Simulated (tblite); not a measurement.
# Frequency calculation, with input and output: CH$_{15}$BOSi$_{5}$

CH$_{15}$BOSi$_{5}$, computed with GFN2-xTB harmonic vibrations, gas phase (tblite 0.8.0).

It belongs to a series of runs on one base structure; here: BH inserted into a Si-C bond.

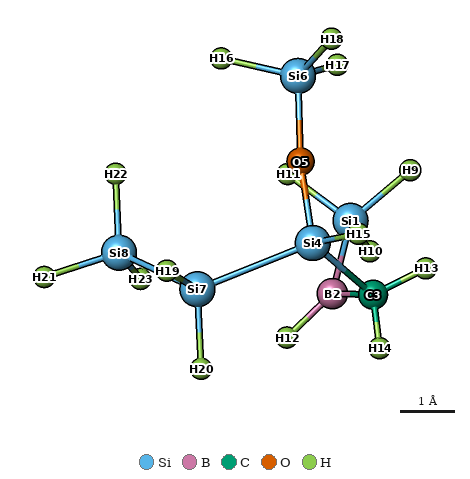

The input geometry (ball-and-stick view, seen at a tilt; atoms are numbered from 1 in the order of the input).

## Input
```
{"job": {"kind": "ir", "xc": "GFN2-xTB", "basis": "xTB"}, "charge": 0, "multiplicity": 1}
Si     2.658704    -0.547930    -0.816597
B      1.617392    -0.825519     0.816594
C      1.287653     0.320599     1.795361
Si    -0.461267     0.973609     1.288613
O     -0.387196     1.472403    -0.259224
Si    -0.352065     2.256793    -1.674953
Si    -2.086240    -0.666633     1.267062
Si    -2.110853    -1.979753    -0.648449
H      3.209594     0.808855    -0.998518
H      3.847269    -1.417268    -0.921498
H      1.897141    -0.814090    -2.052777
H      1.163446    -1.886523     1.065552
H      1.970235     1.170658     1.770126
H      1.174870     0.011421     2.835441
H     -0.647037     2.206600     2.076772
H     -1.373400     1.604715    -2.494585
H      0.996237     2.114730    -2.209573
H     -0.702299     3.651963    -1.406185
H     -3.413251    -0.050286     1.470146
H     -1.946726    -1.506334     2.473321
H     -3.227951    -2.931947    -0.702332
H     -2.226236    -1.157403    -1.857858
H     -0.892774    -2.781675    -0.806359
```

The first line tells a small driver script what to run in tblite; the rest is the geometry in Å.

Hardware: 1 CPU thread, shared host.

Command:
```bash
OMP_NUM_THREADS=1 python <driver script> task.json out
```

## The program's output
```
mode    cm-1     km/mol
  1     -45.8      0.21
  2     -37.8      0.03
  3      16.3      0.61
  4      27.8      0.63
  5      47.8      0.06
  6      59.2      0.90
  7      75.2      0.49
  8      77.6      0.99
  9     105.9      1.47
 10     114.5      0.11
 11     156.7      4.52
 12     166.3      7.90
 13     229.9      8.99
 14     255.2      3.09
 15     334.7     34.35
 16     385.7     25.71
 17     416.9     59.59
 18     434.7      8.39
 19     445.8      2.35
 20     473.9      5.29
 21     490.2     38.27
 22     543.5      9.68
 23     555.6      3.71
 24     584.6    546.44
 25     596.6     43.28
 26     611.0    204.46
 27     631.4     27.70
 28     642.9     31.00
 29     653.1     77.92
 30     682.2     86.95
 31     710.8    168.19
 32     766.2    122.40
 33     778.0    195.00
 34     781.7    356.14
 35     803.1    174.99
 36     810.9    195.27
 37     812.4    205.82
 38     819.6    236.11
 39     821.8    150.55
 40     832.5    623.14
 41     838.6    182.09
 42     849.2    130.93
 43     953.1     55.35
 44    1045.4    166.12
 45    1084.4    164.07
 46    1088.3    359.47
 47    1166.2     85.99
 48    1477.6      0.16
 49    2119.8    175.33
 50    2126.8    447.25
 51    2133.1    188.53
 52    2152.2    496.39
 53    2154.9    463.71
 54    2168.7    178.72
 55    2208.5    406.13
 56    2221.6    400.78
 57    2227.3    144.44
 58    2245.9    337.33
 59    2260.0    281.06
 60    2306.5    198.61
 61    2552.4    135.48
 62    2961.5     57.64
 63    2971.9     18.41
```

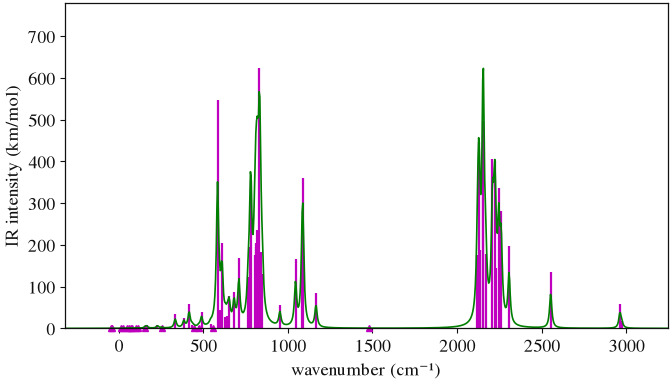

Harmonic infrared spectrum, unscaled: sticks (degenerate modes added up, dark ones marked on the axis) with a Lorentzian envelope of 16 cm⁻¹ full width, scaled to the tallest stick; imaginary modes are drawn at negative wavenumbers. 63 modes from 46i to 2972 cm⁻¹, 2 imaginary beyond 8i (46i, 38i cm⁻¹): not a minimum. The strongest line is at 832 cm⁻¹ (623 km/mol).

## Results in brief

| quantity | value |
| --- | --- |
| outcome | converged |
| total energy | −647.7476 eV |
| zero-point energy | 87.2980 kcal/mol |
| wall time | 1.8 s |
| peak memory | 0.19 GiB |

Hardware: one thread of Arm Neoverse V1. The machine was shared with other jobs.
